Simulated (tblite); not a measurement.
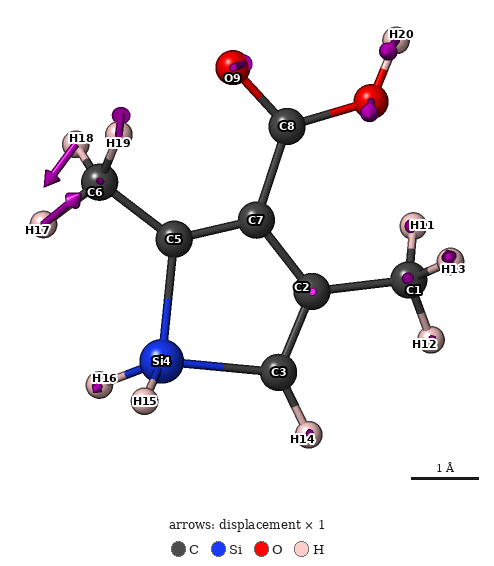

A relaxation of C$_{7}$H$_{10}$O$_{2}$Si. The starting structure is drawn; purple arrows show the displacements, at their true length. The two geometries are superimposed by the best rigid fit.

Style: ball-and-stick. Shown at a tilt.

Level of theory: GFN2-xTB geometry optimisation, gas phase (tblite). 

What happened in the run?

Answer. The energy falls by 73.6 kJ/mol in 183 geometry steps. The largest moves after the best rigid fit, 1.01 Å, are those of H atoms. By element the largest moves are H 1.01 Å, O 0.88 Å, C 0.18 Å, Si 0.07 Å. Among the contacts that change: C–C 1.416 → 1.477 Å, C–O 1.254 → 1.208 Å, C–Si 1.862 → 1.901 Å, C–H 1.129 → 1.090 Å. Bond angles that change, for instance: C–O–H 127.5° → 109.5°, C–C–O 123.2° → 113.4°, C–C–H 130.0° → 121.3°. Groups turn about C–C by about 55°, C–C by about 45°.

The GFN2-xTB geometry optimisation behind this (20 atoms in its input) took 1.7 s (wall time) on one thread of Arm Neoverse V1, with a peak memory of 0.18 GiB. The host was shared with other jobs.
